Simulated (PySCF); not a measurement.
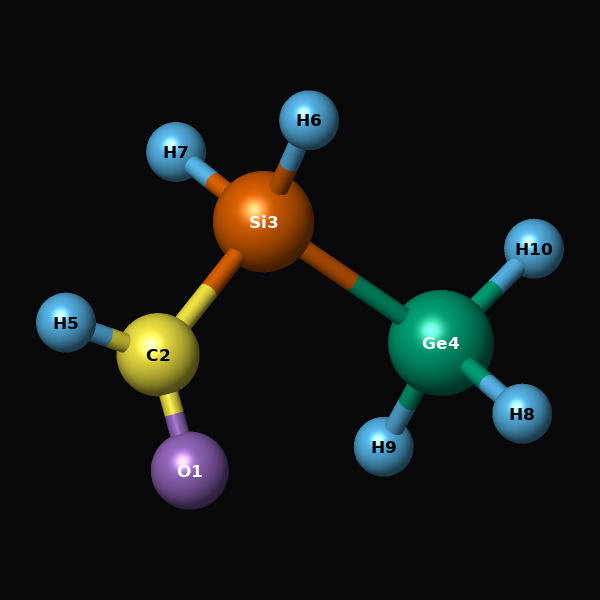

Every bond is drawn as one stick. Computed geometry: PBE0-D3(BJ)/def2-SVP optimisation. No frequency run is at hand to confirm it as a minimum. Method: PBE0/pcSseg-1 (PySCF 2.14.0).

Question: Which bond has the highest Mayer bond order?

Answer: O1–C2, 1.97, at a length of 1.206 Å.

List the Mayer bond orders of O1–C2, C2–Si3, C2–H5, Si3–Ge4, Si3–H6, Ge4–H8, Ge4–H10 (one bond of each equivalent set).

```json
{"bond": "O1–C2", "Mayer order": "1.97", "length (Å)": "1.206"}
{"bond": "C2–Si3", "Mayer order": "0.82", "length (Å)": "1.939"}
{"bond": "C2–H5", "Mayer order": "0.90", "length (Å)": "1.126"}
{"bond": "Si3–Ge4", "Mayer order": "0.90", "length (Å)": "2.378"}
{"bond": "Si3–H6", "Mayer order": "0.93", "length (Å)": "1.497"}
{"bond": "Ge4–H8", "Mayer order": "0.95", "length (Å)": "1.537"}
{"bond": "Ge4–H10", "Mayer order": "0.95", "length (Å)": "1.540"}
```

Time and hardware: the PBE0/pcSseg-1 NMR shielding run behind this (10 atoms in its input) took 10 s of wall time on one thread (processor not recorded).
